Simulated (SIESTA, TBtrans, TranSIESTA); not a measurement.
# Transport through 3 Ge atoms in a Mo chain (relaxed at zero bias, lead layers held), part 5 of 5

Aim: the current through 3 Ge atoms in a Mo chain (relaxed at zero bias, lead layers held) as the bias grows, with the potential solved under bias. The current runs along the third cell vector; the first and last atoms are layers of the leads.

SIESTA 5.4.2, TranSIESTA 5.4.2 and TBtrans 5.4.2; PBE, numerical atomic orbitals (SZP), PseudoDojo norm-conserving files converted to PSML; Green functions with half-infinite leads (the session's first sound run).

So far, transmission at the Fermi level: step 5 (transmission at zero bias) 2.00; step 11 (bias 0.75 V) 1.90; step 12 (bias 1 V) 1.80; step 13 (bias 1.25 V) 1.68; step 14 (bias 1.5 V) 1.56.

### 16. The open system under bias, case bias reversed, bias -0.25 V

This step: PBE, numerical atomic orbitals (SZP), PseudoDojo norm-conserving files converted to PSML; open system by non-equilibrium Green functions (TranSIESTA 5.4.2).

The bias is reversed, starting again from a zero-bias density: -0.25 V.

The input, DEV.fdf:

```
SystemLabel DEV
NumberOfAtoms 15
NumberOfSpecies 2
%block ChemicalSpeciesLabel
  1 42 Mo
  2 32 Ge
%endblock ChemicalSpeciesLabel
LatticeConstant 1.0 Ang
%block LatticeVectors
  9.000000 0.000000 0.000000
  0.000000 9.000000 0.000000
  0.000000 0.000000 34.023000
%endblock LatticeVectors
AtomicCoordinatesFormat Ang
%block AtomicCoordinatesAndAtomicSpecies
  4.500000 4.500000 1.125000 1
  4.500000 4.500000 3.375000 1
  4.500000 4.500000 5.625000 1
  4.500000 4.500000 7.875000 1
  4.500000 4.500000 10.345305 1
  4.500000 4.500000 12.333654 1
  4.500000 4.500000 14.793521 2
  4.500000 4.500000 17.011525 2
  4.500000 4.500000 19.229517 2
  4.500000 4.500000 21.689342 1
  4.500000 4.500000 23.677713 1
  4.500000 4.500000 26.148000 1
  4.500000 4.500000 28.398000 1
  4.500000 4.500000 30.648000 1
  4.500000 4.500000 32.898000 1
%endblock AtomicCoordinatesAndAtomicSpecies
XC.Functional GGA
XC.Authors PBE
PAO.BasisSize SZP
PAO.EnergyShift 0.01 Ry
PAO.SplitNorm 0.15
Mesh.Cutoff 300 Ry
ElectronicTemperature 300 K
Spin non-polarized
MaxSCFIterations 120
SCF.MustConverge true
SCF.DM.Tolerance 0.002
SCF.H.Tolerance 0.03 eV
TS.SCF.DM.Tolerance 0.0001
TS.SCF.H.Tolerance 3.675e-04 Ry
SCF.Mixer.Method Pulay
SCF.Mixer.Weight 0.1
SCF.Mixer.History 4
WriteMullikenPop 1
%block kgrid.MonkhorstPack
  1 0 0 0.0
  0 1 0 0.0
  0 0 5 0.0
%endblock kgrid.MonkhorstPack
%block TS.Elecs
  Left
  Right
%endblock TS.Elecs
%block TS.Elec.Left
  HS ELEC.TSHS
  DM-init bulk
  chemical-potential Left
  semi-inf-direction -A3
  electrode-position 1
  bulk true
  Eta 0.0001 eV
  Out-of-core true
  tbt.Out-of-core false
%endblock TS.Elec.Left
%block TS.Elec.Right
  HS ELEC.TSHS
  DM-init bulk
  chemical-potential Right
  semi-inf-direction +A3
  electrode-position end -1
  bulk true
  Eta 0.0001 eV
  Out-of-core true
  tbt.Out-of-core false
%endblock TS.Elec.Right
%block TS.ChemPots
  Left
  Right
%endblock TS.ChemPots
%block TS.ChemPot.Left
  mu V/2
  contour.eq
    begin
      C-Left
      T-Left
    end
%endblock TS.ChemPot.Left
%block TS.Contour.C-Left
  part circle
  from -80.0 eV + V/2 to -10 kT + V/2
  points 40
  method g-legendre
%endblock TS.Contour.C-Left
%block TS.Contour.T-Left
  part tail
  from prev to inf
  points 10
  method g-fermi
%endblock TS.Contour.T-Left
%block TS.ChemPot.Right
  mu -V/2
  contour.eq
    begin
      C-Right
      T-Right
    end
%endblock TS.ChemPot.Right
%block TS.Contour.C-Right
  part circle
  from -80.0 eV - V/2 to -10 kT - V/2
  points 40
  method g-legendre
%endblock TS.Contour.C-Right
%block TS.Contour.T-Right
  part tail
  from prev to inf
  points 10
  method g-fermi
%endblock TS.Contour.T-Right
TS.Elecs.Neglect.Principal true
TS.Contours.Eq.Pole 2.5 eV
%block TS.Contours.nEq
  neq
%endblock TS.Contours.nEq
%block TS.Contour.nEq.neq
  part line
  from -|V|/2 - 5 kT to |V|/2 + 5 kT
  delta 0.02 eV
  method mid-rule
%endblock TS.Contour.nEq.neq
SaveElectrostaticPotential true
DM.UseSaveDM true
SolutionMethod transiesta
TS.Voltage -0.25 eV
TS.SCF.dQ.Converge false
TS.Contours.nEq.Eta 0.005 eV
```

The run is started by

```console
OMP_NUM_THREADS=1 mpirun -n 4 siesta DEV.fdf > reverse.scf-0.25.out
```

The program printed:

```text
[...]
initatomlists: Number of atoms, orbitals, and projectors:     15   198   270
siesta: k-grid: Number of k-points = 3
ts: Voltage                                         =   -0.2500 Volts
Attempting to read DM, EDM from TSDE file... Succeeded...
InitMesh: MESH = 96 x 96 x 360 = 3317760
[...]
iscf     Eharris(eV)        E_KS(eV)     FreeEng(eV)     dDmax    Ef(eV) dHmax(eV)
[...]
ts-scf:   21   -36881.407915   -36881.434543   -36881.434543  0.000345 -4.017574  0.009029
ts-q:   100.685    55.163    -1.086    55.163    -1.041 -0.280E+00
[...]
ts-q:   100.684    55.163    -1.086    55.163    -1.041 -0.280E+00
ts-scf:   24   -36881.443562   -36881.449056   -36881.449056  0.000099 -4.017574  0.004742
[...]
SCF Convergence by DM+H criterion
max |DM_out - DM_in|         :     0.0000991738
max |H_out - H_in|      (eV) :     0.0047417807
     Q(TS) - Q(dev)          :    -0.2802522392
SCF cycle converged after 24 iterations
Total charge                  [Q]  :    209.71975
Excess charge                [dQ]  : -2.80252E-01
siesta:         Total =  -30129.870266
siesta:         Fermi =      -4.017574
dhscf: Vacuum level (max, mean) =    0.614291   -0.083154 eV
Job completed
```

Wall time 26 s (4 MPI ranks of Arm Neoverse V1, shared host); peak memory 1.2 GiB.

The potential energy less that at 0 V, bias -0.25 V oscillates, so the rows of the table below give means over windows of 2.5 Å about each position, cut where the curve ends. Its maxima inside the range that stand out by 2 % of the span (Å: eV): 5.0: -0.115, 11.2: -0.0540, 15.5: 0.0236, 21.8: 0.110, 25.0: 0.155. Its minima: 9.1: -0.160, 12.3: -0.106, 18.4: -0.00857, 23.2: 0.0695, 29.2: 0.117.

Electrostatic, mean over the points within 1.5 Å of the atoms' projections. Potential energy less that at 0 V, bias -0.25 V against z; means over each step:

| z (Å) | potential energy less that at 0 V, bias -0.25 V (eV) |
| --- | --- |
| 0.0 | -0.124 |
| 2.5 | -0.119 |
| 5.0 | -0.116 |
| 7.5 | -0.127 |
| 10.0 | -0.108 |
| 12.5 | -0.0643 |
| 15.0 | 0.00879 |
| 17.5 | 1.3e-4 |
| 20.0 | 0.0142 |
| 22.5 | 0.0851 |
| 25.0 | 0.132 |
| 27.5 | 0.122 |
| 30.0 | 0.118 |
| 32.5 | 0.122 |

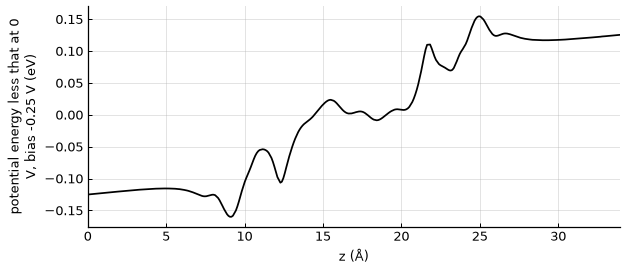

Potential energy less that at 0 V, bias -0.25 V, plotted against z.

The open region is not held to a fixed charge; it ends 0.28 electron under neutrality, which is much: levels can be shifted.

### 17. Transmission and current under bias, case bias reversed, bias -0.25 V

This step: PBE, numerical atomic orbitals (SZP), PseudoDojo norm-conserving files converted to PSML; open system by non-equilibrium Green functions (TBtrans 5.4.2).

The input, TBT.fdf:

```
TS.Voltage -0.25 eV
%block TBT.k
  1 0 0 0.0
  0 1 0 0.0
  0 0 1 0.0
%endblock TBT.k
%block TBT.Contour.line
  from -2.0125 eV to 2.0125 eV
  delta 0.025 eV
  method mid-rule
%endblock TBT.Contour.line
TBT.T.Bulk true
TBT.DOS.Gf true
TBT.T.Eig 3
TBT.Elecs.Eta 0.0001 eV
TBT.DOS.A true
TBT.Current.Orb true
%include DEV.fdf
```

The run is started by

```console
OMP_NUM_THREADS=1 mpirun -n 4 tbtrans TBT.fdf > reverse.tbt-0.25.out
```

The program printed:

```text
[set-up: chosen lines alone; mixer, timer, moment and ruler lines and repeats of a warning are left out throughout]
                           *  WELCOME TO TBtrans  *
reinit: Reading from file TBT.fdf
reinit: System Label: DEV
tbt: Number of transport k-points = 1
tbt: Electronic temperature (reference)             =  300.0000 K
tbt: Voltage                                        =   -0.2500 Volts
tbt:           >> Electrodes <<
tbt: >> Left
tbt:   Chemical shift                               =   -0.125000 eV
tbt:   Electronic temperature                       =  300.000000 K
[...]
tbt:   Electronic temperature                       =  300.000000 K
tbt:   Electrode self-energy imaginary Eta          =  0.1000E-03 eV
ts:              >> TBtrans contour <<
 Left principal cell is perfect!
 Right principal cell is perfect!
Region (7): [A]-device
  [ 5 -- 11 ]
  [ 1 -- 4 ]
  [ 5 -- 7 ]
  [ 12 -- 15 ]
  [ 9 -- 11 ]
Region (3): [TRI] device region
tbt: [memory] sum of electrode and sparse: 764.102 kB
tbt: Estimated file size of DEV.TBT.nc: 4.066 MB
[...]
Currents (ensure entire Fermi function window):
Left -> Right, V [V] / I [A]: -.250000     V / -.186318E-04 A
Left -> Right, V [V] / P [W]: -.250000     V / -.248734E-05 W
```

It took 1.4 s on 4 MPI ranks; peak memory 0.23 GiB.

One spin; bias -0.25 V. Table of transmission by energy, zero at the mean Fermi level:

```
energy (eV)  transmission
     -2.000        0.0173
     -1.800        0.0564
     -1.600         0.118
     -1.400         0.298
     -1.200          2.06
     -1.000         0.757
     -0.800         0.505
     -0.600         0.543
     -0.400         0.771
     -0.200          1.29
      0.000          1.99
      0.100          2.13
      0.200          2.03
      0.400          1.65
      0.600          1.63
      0.800          1.60
      1.000          1.17
      1.200         0.987
      1.400          1.11
      1.600          1.36
      1.800          2.67
      2.000         0.860
```

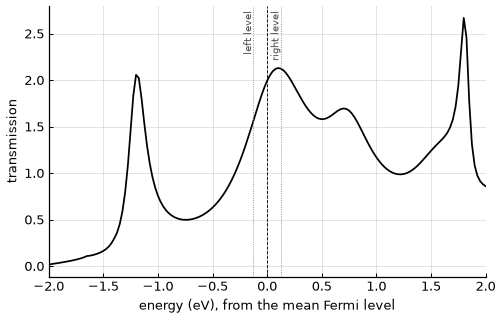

Transmission against energy.

The current is -37.3 μA for both spins, so I/V is 1.92 G0. TBtrans prints one spin, half of that. By hand: Landauer's sum over the window from -0.125 to 0.125 eV: T at five even points is 1.57, 1.80, 1.99, 2.11, 2.12, Simpson's rule gives a mean of 1.94, and I ≈ 77.48 µS × 1.94 × -0.25 V = -37.6 μA, with sharp Fermi edges.

### 18. Transmission and current under bias, case bias reversed, bias -0.5 V

The self-consistent run for this step, of the same form as before, is left out; it ended after 23 cycles with 0.28 electron out of balance.

Edit TBT.fdf of step 17 so:

```diff
@@ -1,2 +1,2 @@
-TS.Voltage -0.25 eV
+TS.Voltage -0.5 eV
 %block TBT.k
```

The run is started by

```console
OMP_NUM_THREADS=1 mpirun -n 4 tbtrans TBT.fdf > reverse.tbt-0.5.out
```

The program printed:

```text
[set-up: chosen lines alone; mixer, timer, moment and ruler lines and repeats of a warning are left out throughout]
                           *  WELCOME TO TBtrans  *
reinit: Reading from file TBT.fdf
reinit: System Label: DEV
tbt: Number of transport k-points = 1
tbt: Electronic temperature (reference)             =  300.0000 K
tbt: Voltage                                        =   -0.5000 Volts
tbt:           >> Electrodes <<
tbt: >> Left
tbt:   Chemical shift                               =   -0.250000 eV
tbt:   Electronic temperature                       =  300.000000 K
[...]
tbt:   Electronic temperature                       =  300.000000 K
tbt:   Electrode self-energy imaginary Eta          =  0.1000E-03 eV
ts:              >> TBtrans contour <<
 Left principal cell is perfect!
 Right principal cell is perfect!
Region (7): [A]-device
  [ 5 -- 11 ]
  [ 1 -- 4 ]
  [ 5 -- 7 ]
  [ 12 -- 15 ]
  [ 9 -- 11 ]
Region (3): [TRI] device region
tbt: [memory] sum of electrode and sparse: 764.102 kB
tbt: Estimated file size of DEV.TBT.nc: 4.066 MB
[...]
Currents (ensure entire Fermi function window):
Left -> Right, V [V] / I [A]: -.500000     V / -.346365E-04 A
Left -> Right, V [V] / P [W]: -.500000     V / -.954830E-05 W
```

Elapsed: 1.4 s, on 4 MPI ranks; peak memory 0.24 GiB.

One spin; bias -0.5 V. Table of transmission by energy, zero at the mean Fermi level:

```
energy (eV)  transmission
    -2.0000       0.00408
    -1.7500        0.0631
    -1.5000         0.134
    -1.2500          1.26
    -1.1750          2.07
    -1.0000         0.811
    -0.7500         0.506
    -0.5000         0.624
    -0.2500          1.10
     0.0000          1.96
     0.1250          2.13
     0.2500          1.97
     0.5000          1.61
     0.7500          1.66
     1.0000          1.14
     1.2500         0.956
     1.5000          1.19
     1.7500          1.70
     1.8000          2.09
     2.0000         0.860
```

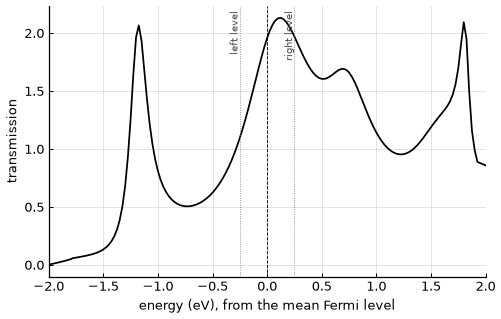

Transmission against energy.

The current is -69.3 μA for both spins, so I/V is 1.79 G0. TBtrans prints one spin, half of that.

### 19. The open system under bias, case bias reversed, bias -0.75 V

This step: PBE, numerical atomic orbitals (SZP), PseudoDojo norm-conserving files converted to PSML; open system by non-equilibrium Green functions (TranSIESTA 5.4.2).

The bias moves on to -0.75 V from the last converged density.

Edit DEV.fdf of step 16 so:

```diff
@@ -138,3 +138,3 @@
 SolutionMethod transiesta
-TS.Voltage -0.25 eV
+TS.Voltage -0.75 eV
 TS.SCF.dQ.Converge false
```

The run is started by

```console
OMP_NUM_THREADS=1 mpirun -n 4 siesta DEV.fdf > reverse.scf-0.75.out
```

The program printed:

```text
[...]
initatomlists: Number of atoms, orbitals, and projectors:     15   198   270
siesta: k-grid: Number of k-points = 3
ts: Voltage                                         =   -0.7500 Volts
Attempting to read DM, EDM from TSDE file... Succeeded...
InitMesh: MESH = 96 x 96 x 360 = 3317760
[...]
iscf     Eharris(eV)        E_KS(eV)     FreeEng(eV)     dDmax    Ef(eV) dHmax(eV)
[...]
ts-scf:   27   -36881.423815   -36881.387326   -36881.387326  0.000894 -4.017574  0.008628
ts-q:   100.689    55.163    -1.126    55.163    -1.002 -0.276E+00
[...]
ts-q:   100.689    55.163    -1.126    55.163    -1.002 -0.276E+00
ts-scf:   30   -36881.373525   -36881.376867   -36881.376867  0.000039 -4.017574  0.004730
[...]
SCF Convergence by DM+H criterion
max |DM_out - DM_in|         :     0.0000394179
max |H_out - H_in|      (eV) :     0.0047296122
     Q(TS) - Q(dev)          :    -0.2764450381
SCF cycle converged after 30 iterations
Total charge                  [Q]  :    209.72355
Excess charge                [dQ]  : -2.76445E-01
siesta:         Total =  -30129.798078
siesta:         Fermi =      -4.017574
dhscf: Vacuum level (max, mean) =    0.653383   -0.061863 eV
Job completed
```

It took 31 s on 4 MPI ranks; peak memory 1.2 GiB.

The potential energy less that at 0 V, bias -0.75 V oscillates, so the rows of the table below give means over windows of 2.5 Å about each position, cut where the curve ends. Its maxima inside the range that stand out by 2 % of the span (Å: eV): 5.0: -0.346, 11.2: -0.131, 15.4: 0.110, 19.4: 0.0276, 21.8: 0.343, 25.0: 0.434. Its minima: 9.2: -0.496, 12.3: -0.299, 18.4: 0.00190, 20.2: 0.00411, 23.2: 0.242, 29.0: 0.352.

Electrostatic, mean over the points within 1.5 Å of the atoms' projections. The potential energy less that at 0 V, bias -0.75 V by z; means over each step:

```
z (Å)  potential energy less that at 0 V, bias -0.75 V (eV)
  0.0                                                -0.371
  2.5                                                -0.358
  5.0                                                -0.348
  7.5                                                -0.387
 10.0                                                -0.325
 12.5                                                -0.185
 15.0                                                0.0590
 17.5                                                0.0200
 20.0                                                0.0390
 22.5                                                 0.284
 25.0                                                 0.379
 27.5                                                 0.362
 30.0                                                 0.354
 32.5                                                 0.367
```

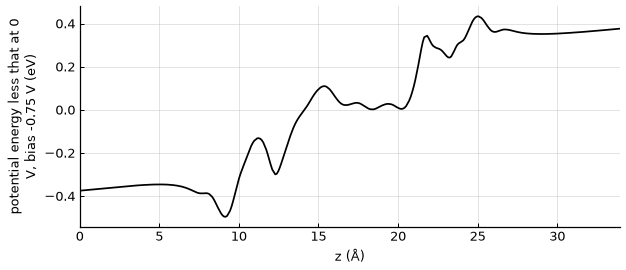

Potential energy less that at 0 V, bias -0.75 V against z.

The open region is not held to a fixed charge; it ends 0.28 electron under neutrality, which is much: levels can be shifted. The potential overshoots the leads' levels inside the junction.

### 20. Transmission and current under bias, case bias reversed, bias -0.75 V

This step: PBE, numerical atomic orbitals (SZP), PseudoDojo norm-conserving files converted to PSML; open system by non-equilibrium Green functions (TBtrans 5.4.2).

Edit TBT.fdf of step 18 so:

```diff
@@ -1,2 +1,2 @@
-TS.Voltage -0.5 eV
+TS.Voltage -0.75 eV
 %block TBT.k
```

The run is started by

```console
OMP_NUM_THREADS=1 mpirun -n 4 tbtrans TBT.fdf > reverse.tbt-0.75.out
```

The program printed:

```text
[set-up: chosen lines alone; mixer, timer, moment and ruler lines and repeats of a warning are left out throughout]
                           *  WELCOME TO TBtrans  *
reinit: Reading from file TBT.fdf
reinit: System Label: DEV
tbt: Number of transport k-points = 1
tbt: Electronic temperature (reference)             =  300.0000 K
tbt: Voltage                                        =   -0.7500 Volts
tbt:           >> Electrodes <<
tbt: >> Left
tbt:   Chemical shift                               =   -0.375000 eV
tbt:   Electronic temperature                       =  300.000000 K
[...]
tbt:   Electronic temperature                       =  300.000000 K
tbt:   Electrode self-energy imaginary Eta          =  0.1000E-03 eV
ts:              >> TBtrans contour <<
 Left principal cell is perfect!
 Right principal cell is perfect!
Region (7): [A]-device
  [ 5 -- 11 ]
  [ 1 -- 4 ]
  [ 5 -- 7 ]
  [ 12 -- 15 ]
  [ 9 -- 11 ]
Region (3): [TRI] device region
tbt: [memory] sum of electrode and sparse: 764.102 kB
tbt: Estimated file size of DEV.TBT.nc: 4.066 MB
[...]
Currents (ensure entire Fermi function window):
Left -> Right, V [V] / I [A]: -.750000     V / -.476053E-04 A
Left -> Right, V [V] / P [W]: -.750000     V / -.203502E-04 W
```

The job ended after 1.4 s (4 MPI ranks; peak memory 0.24 GiB).

One spin; bias -0.75 V. Table of transmission by energy, zero at the mean Fermi level:

| energy (eV) | transmission |
| --- | --- |
| -2.0000 | 0.0451 |
| -1.7500 | 0.0386 |
| -1.5000 | 0.106 |
| -1.2500 | 0.983 |
| -1.1500 | 2.05 |
| -1.0000 | 0.899 |
| -0.7500 | 0.518 |
| -0.5000 | 0.614 |
| -0.2500 | 1.05 |
| 0.0000 | 1.90 |
| 0.1500 | 2.13 |
| 0.2500 | 2.02 |
| 0.5000 | 1.64 |
| 0.7500 | 1.63 |
| 1.0000 | 1.09 |
| 1.2500 | 0.899 |
| 1.5000 | 1.10 |
| 1.7500 | 1.34 |
| 2.0000 | 0.882 |

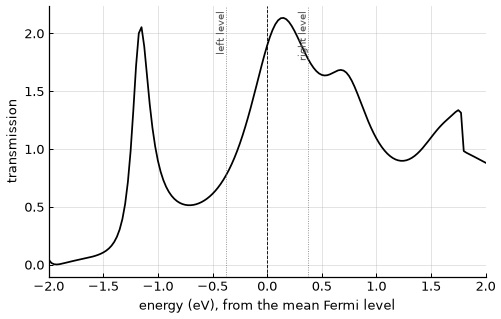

Transmission against energy.

The current is -95.2 μA for both spins, so I/V is 1.64 G0. TBtrans prints one spin, half of that. It rests on the potential of the step before, which overshoots the leads' levels, so it shares that doubt.

### 21. Comparing the runs

The runs compared:

| bias (V) | current (A, both spins) |
| --- | --- |
| -0.75 | -9.52e-5 |
| -0.5 | -6.93e-5 |
| -0.25 | -3.73e-5 |
| 0.25 | 3.73e-5 |
| 0.5 | 6.93e-5 |
| 0.75 | 9.52e-5 |
| 1 | 1.17e-4 |
| 1.25 | 1.36e-4 |
| 1.5 | 1.54e-4 |

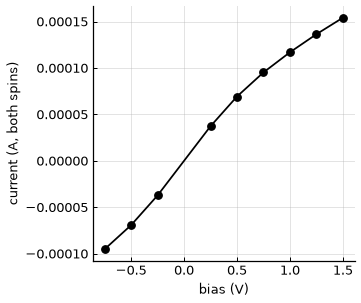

The series as plots.

The runs together. Table of transmission by energy, zero at the mean Fermi level:

| energy (eV) | -0.75 | -0.25 = 0.25 | 0.75 | 1 | 1.5 |
| --- | --- | --- | --- | --- | --- |
| -2.0000 | 0.0451 | 0.0173 | 0.0449 | 0.812 | 0.450 |
| -1.7500 | 0.0386 | 0.0695 | 0.0386 | 0.0147 | 0.226 |
| -1.5000 | 0.106 | 0.163 | 0.107 | 0.0812 | 0.0389 |
| -1.2500 | 0.983 | 1.46 | 0.985 | 0.721 | 0.429 |
| -1.1500 | 2.05 | 1.81 | 2.05 | 1.99 | 1.50 |
| -1.1250 | 1.89 | 1.54 | 1.89 | 2.03 | 1.84 |
| -1.0000 | 0.899 | 0.757 | 0.899 | 1.03 | 1.26 |
| -0.7500 | 0.518 | 0.498 | 0.519 | 0.533 | 0.551 |
| -0.5000 | 0.614 | 0.629 | 0.614 | 0.599 | 0.557 |
| -0.2500 | 1.05 | 1.13 | 1.05 | 0.985 | 0.847 |
| 0.0000 | 1.90 | 1.99 | 1.90 | 1.80 | 1.56 |
| 0.1000 | 2.11 | 2.13 | 2.11 | 2.08 | 1.92 |
| 0.1500 | 2.13 | 2.10 | 2.13 | 2.13 | 2.06 |
| 0.1750 | 2.12 | 2.07 | 2.12 | 2.14 | 2.11 |
| 0.2500 | 2.02 | 1.93 | 2.02 | 2.08 | 2.16 |
| 0.5000 | 1.64 | 1.58 | 1.64 | 1.69 | 1.78 |
| 0.7500 | 1.63 | 1.67 | 1.63 | 1.59 | 1.49 |
| 1.0000 | 1.09 | 1.17 | 1.09 | 1.03 | 0.886 |
| 1.2500 | 0.899 | 0.990 | 0.900 | 0.827 | 0.652 |
| 1.5000 | 1.10 | 1.24 | 1.10 | 0.975 | 0.649 |
| 1.7500 | 1.34 | 1.94 | 1.34 | 0.998 | 0.895 |
| 1.8000 | 0.983 | 2.67 | 0.983 | 0.999 | 0.935 |
| 2.0000 | 0.882 | 0.860 | 0.883 | 0.915 | 0.981 |

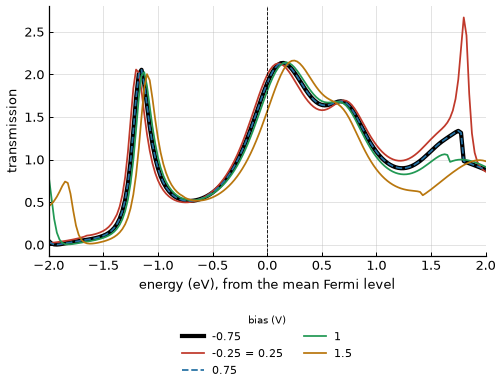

Transmission, plotted against energy.

### 22. Current against voltage, case bias reversed

This step: PBE, numerical atomic orbitals (SZP), PseudoDojo norm-conserving files converted to PSML; open system by non-equilibrium Green functions (SIESTA post-processed).

Table of current through one cell, both spins by bias:

```csv
bias (V),self-consistent (μA),from the zero-bias transmission (μA)
0.000,0,0
-0.250,-37.3,-37.4
-0.500,-69.3,-70.1
-0.750,-95.2,-97.0
```

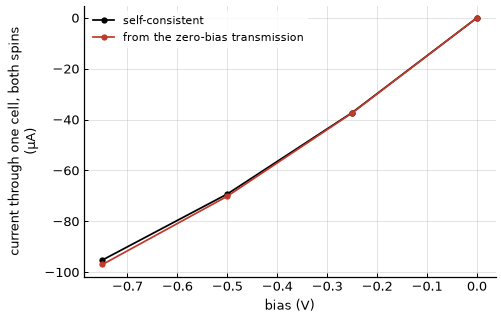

Current through one cell, both spins against bias.

### 23. Outcome

| Item | Value |
| --- | --- |
| conductance, first run | 1.98 G₀ |
| largest force component left on a free atom in the relaxation shown, at its settings | 0.00812 eV/Å |
| current at 1.5 V, first run | 154 μA |
| current at -0.75 V, bias reversed | -95.2 μA |

**Reading.** The junction conducts 1.98 G0 at zero bias and carries 154 μA at 1.5 V. At ±0.75 V the two polarities carry the same current, as the symmetry of the junction demands. The junction passes 33 % of what the lead's channels allow. At 1.5 V the self-consistent current is 0.95 times what the zero-bias transmission gives. Under bias the potential overshoots the leads' levels inside the junction. The open region's charge is off by over 0.1 electron in 6 of the runs shown, so levels there can be shifted. No spin polarisation was allowed, although thin structures of Mo can carry moments. The leads are evenly spaced chains of single atoms, an idealisation: real ones can dimerise or buckle, and some carry moments. Of the session's 32 records, 12 are not shown: repeated electrode runs and relaxations, cycles of the same form as earlier ones, some side tests of settings, or summaries that rest on unsound runs.

[Logs are printed without paths, hosts, clocks, repeated set-up lines and the standing remarks that a program may print on its own settings, such as how far it seeks lower states.]

[Hosts, paths, dates, database ids (printed as entryN), source tags and the programs' standing remarks are cut or masked in the printed files.]

[The hand estimate by Mott's formula is printed only where it lies within 25 % of the full integral.]
